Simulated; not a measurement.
Molecular dynamics of C₂H₆Cl₂Ga (part 3 of 3)

C₂H₆Cl₂Ga, multiplicity 2; UKS PBE/def2-SVP. It belongs to a series of runs on one base structure; here: dynamics from the highest image of the converged band.

Geometry of the input (Å):
```
Ga 0.1044  0.1384  0.0438
H  0.3215  0.8522  1.6587
Cl 1.9101  -0.8581  -0.6779
C  -1.6405  -0.0242  -0.9087
H  -1.9849  -1.0482  -0.6466
H  -2.3411  0.6888  -0.4289
C  -1.5381  0.1783  -2.4216
H  -2.5226  0.0145  -2.9098
H  -1.2138  1.2062  -2.6837
H  -0.8183  -0.5243  -2.8882
Cl -0.1974  -0.3453  2.5931
```

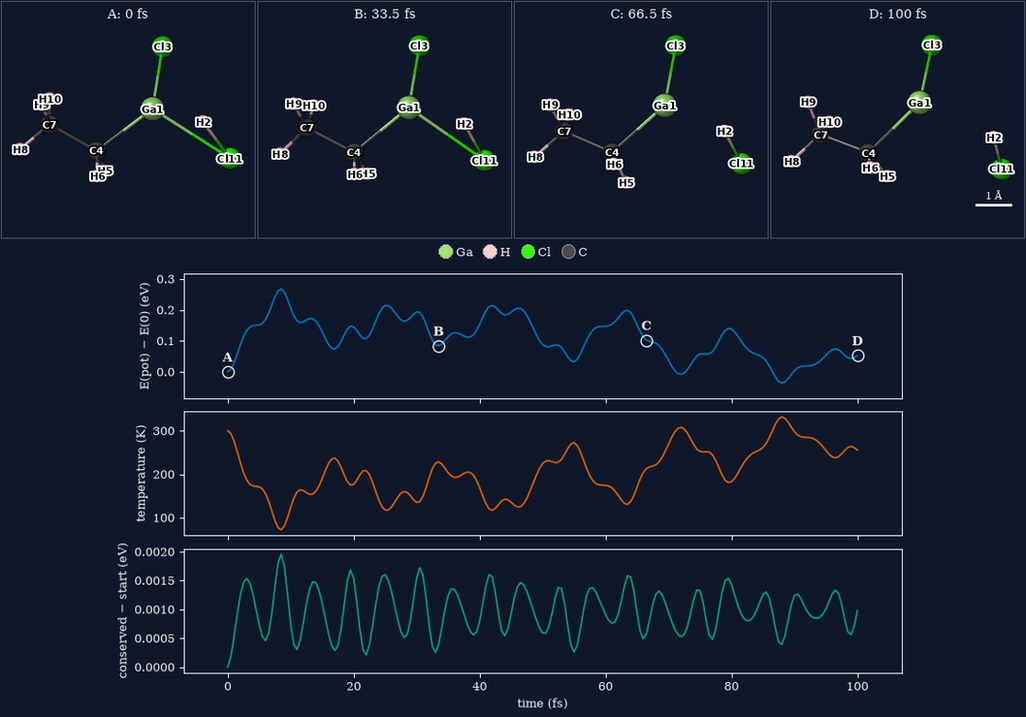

Fig. 1: Frames of the molecular dynamics (ball-and-stick, seen at a tilt) above the curves, on which the letters mark them. The trajectory kept here has 201 frames over 100 fs. The temperature starts at 300 K, ranges from 72 to 332 K and averages 240 K over the second half. The potential energy ends 0.053 eV above its first value. The conserved quantity stays within 0.002 eV. After an unweighted best fit of the last frame on the first, the root-mean-square displacement is 0.42 Å, and H2 has moved furthest (0.75 Å).

```
Total energy: -79558.39610990 eV, -2923.7171304212 hartree
Atom 0 at     0.242515     0.337583    -0.061806 Å, force     0.248736    -0.060127    -0.225678 eV/Å
Atom 1 at     0.247854     0.521312     2.344540 Å, force     0.179961     0.289605    -0.077301 eV/Å
Atom 2 at     1.945028    -0.936512    -0.732946 Å, force    -0.165369     0.034801    -0.001124 eV/Å
Atom 3 at    -1.659467     0.095928    -0.797695 Å, force     0.747488    -1.426535    -0.995640 eV/Å
Atom 4 at    -1.984259    -0.789580    -0.201502 Å, force    -0.130470     0.261567    -0.022027 eV/Å
Atom 5 at    -2.070847     0.991967    -0.385065 Å, force    -1.019369     1.112991     0.181215 eV/Å
Atom 6 at    -1.759720    -0.187471    -2.330424 Å, force     0.217882    -0.202616     1.032459 eV/Å
Atom 7 at    -2.800884    -0.229301    -2.753983 Å, force     0.402845     0.138400     0.325307 eV/Å
Atom 8 at    -1.123342     0.470208    -2.936962 Å, force    -0.107431     0.557482    -0.196635 eV/Å
Atom 9 at    -1.278525    -1.169341    -2.465170 Å, force    -0.179985    -0.376402    -0.245264 eV/Å
Atom 10 at    -0.409502    -0.535758     2.744685 Å, force    -0.194290    -0.329167     0.224687 eV/Å
Dipole moment:    -0.450271     0.283340     0.071313 e Å
```

### Trajectory as extended XYZ (Å, eV, eV/Å), 9 of the 201 frames kept, from step=0 to step=200
```
11
Properties=species:S:1:pos:R:3:forces:R:3 step=0 time_fs=0.0 energy=-79558.44864 temperature=300.0
Ga    0.1044    0.1384    0.0438    0.0107  -0.0001  -0.0022
H     0.3215    0.8522    1.6587   -0.0048  -0.0065   0.0018
Cl    1.9101   -0.8581   -0.6779   -0.0035   0.0022   0.0006
C    -1.6405   -0.0242   -0.9087   -0.0062   0.0081  -0.0221
H    -1.9849   -1.0482   -0.6466    0.0001  -0.0047   0.0032
H    -2.3411    0.6888   -0.4289    0.0010   0.0013   0.0013
C    -1.5381    0.1783   -2.4216    0.0102   0.0022   0.0161
H    -2.5226    0.0145   -2.9098   -0.0038  -0.0025   0.0006
H    -1.2138    1.2062   -2.6837   -0.0023  -0.0027  -0.0005
H    -0.8183   -0.5243   -2.8882   -0.0024  -0.0002  -0.0006
Cl   -0.1974   -0.3453    2.5931    0.0012   0.0031   0.0018
11
Properties=species:S:1:pos:R:3:forces:R:3 step=25 time_fs=12.5 energy=-79558.28171 temperature=157.4
Ga    0.1114    0.1512    0.0397    0.2866  -0.0851   0.1861
H     0.3847    0.8208    1.6855   -0.0717  -0.0645  -0.0212
Cl    1.9271   -0.8632   -0.6823   -0.1959   0.0904   0.0449
C    -1.6376    0.0023   -0.8724   -0.0415  -1.2404  -0.0472
H    -2.1291   -0.9653   -0.4789    0.6609   0.8725  -0.5554
H    -2.2956    0.8124   -0.5635   -0.2772   0.4877   0.6175
C    -1.5374    0.1288   -2.3955   -1.5127  -0.0764   0.1384
H    -2.5834   -0.0501   -2.7595    0.3345   0.0060  -0.2505
H    -1.3287    1.1727   -2.6555    0.3017   0.3385  -0.2178
H    -0.8831   -0.5306   -2.9716    0.4610  -0.3771   0.1088
Cl   -0.2214   -0.3595    2.5800    0.0543   0.0483  -0.0036
11
Properties=species:S:1:pos:R:3:forces:R:3 step=50 time_fs=25.0 energy=-79558.23445 temperature=117.3
Ga    0.1246    0.1620    0.0377    0.5474  -0.1849  -0.3368
H     0.3686    0.7413    1.7143    0.0048   0.1268   0.0866
Cl    1.9369   -0.8650   -0.6851   -0.1473   0.0424   0.0321
C    -1.6396    0.0523   -0.8541   -0.7054  -1.8596   0.3263
H    -2.0825   -0.9688   -0.4803    0.6158   1.4510  -0.3569
H    -2.1408    0.8509   -0.3040   -0.7709   0.4290  -0.1053
C    -1.6068    0.0911   -2.3837    0.1844  -0.0179   0.2289
H    -2.5464   -0.1570   -2.9498    0.2359   0.0895   0.5788
H    -1.2274    1.0492   -2.7551   -0.0460   0.5254  -0.1575
H    -0.8278   -0.6234   -2.6683    0.1241  -0.4842  -0.5339
Cl   -0.2438   -0.3728    2.5679   -0.0427  -0.1174   0.2377
11
Properties=species:S:1:pos:R:3:forces:R:3 step=75 time_fs=37.5 energy=-79558.33323 temperature=201.6
Ga    0.1474    0.1714    0.0304   -0.1231   0.6274   0.0032
H     0.3329    0.7670    1.8222   -0.0494  -0.1391  -0.1079
Cl    1.9402   -0.8652   -0.6866   -0.1064  -0.0923  -0.0420
C    -1.6788    0.0989   -0.8290   -0.0706  -1.1891   0.3150
H    -2.0263   -0.9189   -0.3892    0.2364   1.1287  -0.6105
H    -2.3962    0.8688   -0.4547    0.4267  -0.0953   0.0605
C    -1.5978    0.0546   -2.3602   -0.9983  -0.6315   0.0460
H    -2.6189   -0.2106   -2.7456    0.2346   0.2816  -0.0396
H    -1.2895    0.9930   -2.8556    0.1046   0.1096   0.1356
H    -0.9694   -0.7770   -2.7236    0.3421   0.0321  -0.0065
Cl   -0.2672   -0.3896    2.5646    0.0033  -0.0320   0.2461
11
Properties=species:S:1:pos:R:3:forces:R:3 step=100 time_fs=50.0 energy=-79558.35988 temperature=224.2
Ga    0.1686    0.1925    0.0214   -0.3735   0.4585  -0.2985
H     0.2639    0.6926    1.8219    0.0767   0.1136   0.0606
Cl    1.9395   -0.8692   -0.6899    0.0114  -0.1459  -0.0882
C    -1.6785    0.1061   -0.8215   -0.4142  -0.3207   0.4402
H    -2.1328   -0.8273   -0.3841    0.1885   0.4125   0.0728
H    -2.3386    0.9861   -0.5102    0.7780  -0.7427  -0.0809
C    -1.6327   -0.0167   -2.3341    0.0704   1.0106  -0.5339
H    -2.6750   -0.1270   -2.6974    0.0331  -0.2408  -0.2589
H    -1.2799    0.9590   -2.7617   -0.0460  -0.3496  -0.0539
H    -0.9790   -0.8065   -2.7734   -0.2325   0.0062   0.3354
Cl   -0.2915   -0.4097    2.5730   -0.0919  -0.2018   0.4054
11
Properties=species:S:1:pos:R:3:forces:R:3 step=125 time_fs=62.5 energy=-79558.26257 temperature=141.0
Ga    0.1833    0.2225    0.0069    0.1057  -0.0631  -0.3602
H     0.2476    0.6666    1.8998   -0.0497  -0.0943   0.1138
Cl    1.9392   -0.8788   -0.6965    0.1299  -0.1132  -0.0648
C    -1.6542    0.0601   -0.8086    0.0799   2.4607  -0.0057
H    -2.1738   -0.6896   -0.2279   -0.4544  -0.8239   0.2573
H    -1.9883    1.0752   -0.3889   -0.2540  -0.8807  -0.5796
C    -1.6892   -0.0299   -2.3392    1.5250  -0.6846   0.1252
H    -2.6484   -0.2215   -2.8403   -0.5776   0.1825   0.2507
H    -1.1961    0.8528   -2.8397   -0.3023  -0.4563   0.3171
H    -1.0662   -0.9380   -2.5805   -0.2095   0.4630  -0.3253
Cl   -0.3182   -0.4354    2.5964    0.0072   0.0099   0.2716
11
Properties=species:S:1:pos:R:3:forces:R:3 step=150 time_fs=75.0 energy=-79558.39173 temperature=252.2
Ga    0.1994    0.2532   -0.0147    0.1464   0.3362   0.0220
H     0.2414    0.6510    2.0817   -0.1004  -0.2354   0.0329
Cl    1.9432   -0.8936   -0.7061   -0.0216  -0.1145  -0.0643
C    -1.6415    0.0969   -0.7900    0.4037   1.3848  -1.1944
H    -2.1390   -0.7115   -0.3072   -0.6346  -1.2030   0.9508
H    -2.1993    1.0483   -0.5279    0.4454  -0.5943  -0.0402
C    -1.6841   -0.1047   -2.3191    0.3749   0.5433  -0.1668
H    -2.7592   -0.0889   -2.5606   -0.2021  -0.2133  -0.5133
H    -1.2244    0.7647   -2.8668   -0.1845  -0.3473   0.2326
H    -1.2017   -1.0284   -2.7467   -0.2923   0.3316   0.5412
Cl   -0.3468   -0.4651    2.6338    0.0649   0.1121   0.1995
11
Properties=species:S:1:pos:R:3:forces:R:3 step=175 time_fs=87.5 energy=-79558.47984 temperature=327.2
Ga    0.2189    0.2909   -0.0375    0.1934   0.5037  -0.0767
H     0.2389    0.5936    2.2405    0.0571   0.0752  -0.0640
Cl    1.9466   -0.9135   -0.7185   -0.1267  -0.0812  -0.0515
C    -1.6420    0.1095   -0.8185    0.2545   0.2236   0.0306
H    -1.9801   -0.7301   -0.2209   -0.4155  -0.8158   0.3985
H    -2.2802    0.9534   -0.5288    0.0758   0.4873   0.2787
C    -1.7140   -0.1406   -2.2951   -0.2589  -0.3873  -0.9225
H    -2.7716   -0.1367   -2.6566    0.0507   0.0186   0.1291
H    -1.2102    0.6521   -2.8924    0.0998  -0.2052   0.0143
H    -1.3224   -1.1470   -2.5809    0.1730   0.3628  -0.0027
Cl   -0.3771   -0.4985    2.6844   -0.1033  -0.1816   0.2663
11
Properties=species:S:1:pos:R:3:forces:R:3 step=200 time_fs=100.0 energy=-79558.39607 temperature=255.6
Ga    0.2425    0.3376   -0.0618    0.2487  -0.0601  -0.2257
H     0.2479    0.5213    2.3445    0.1800   0.2896  -0.0773
Cl    1.9450   -0.9365   -0.7329   -0.1654   0.0348  -0.0011
C    -1.6595    0.0959   -0.7977    0.7475  -1.4265  -0.9956
H    -1.9843   -0.7896   -0.2015   -0.1305   0.2616  -0.0220
H    -2.0708    0.9920   -0.3851   -1.0194   1.1130   0.1812
C    -1.7597   -0.1875   -2.3304    0.2179  -0.2026   1.0325
H    -2.8009   -0.2293   -2.7540    0.4028   0.1384   0.3253
H    -1.1233    0.4702   -2.9370   -0.1074   0.5575  -0.1966
H    -1.2785   -1.1693   -2.4652   -0.1800  -0.3764  -0.2453
Cl   -0.4095   -0.5358    2.7447   -0.1943  -0.3292   0.2247
```

### Summary

```csv
quantity,value
outcome,finished
mean temperature over the second half,240 K
trajectory,"200 steps, 100 fs"
ensemble,nve
temperature in the input,300.0 K
time step,0.5 fs
potential energy (last step),−79558.3961 eV
mean-field energy (last step),−79558.3961 eV
⟨S²⟩ (last step),0.752
largest force (length of the vector) (last step),1.893 eV/Å
hardware,"4 threads of Arm Neoverse V2, 24 GiB of memory available, shared host"
wall time,7.1 min (CPU time 27 min)
peak memory,0.22 GiB
```

So short a trajectory is not equilibrated.
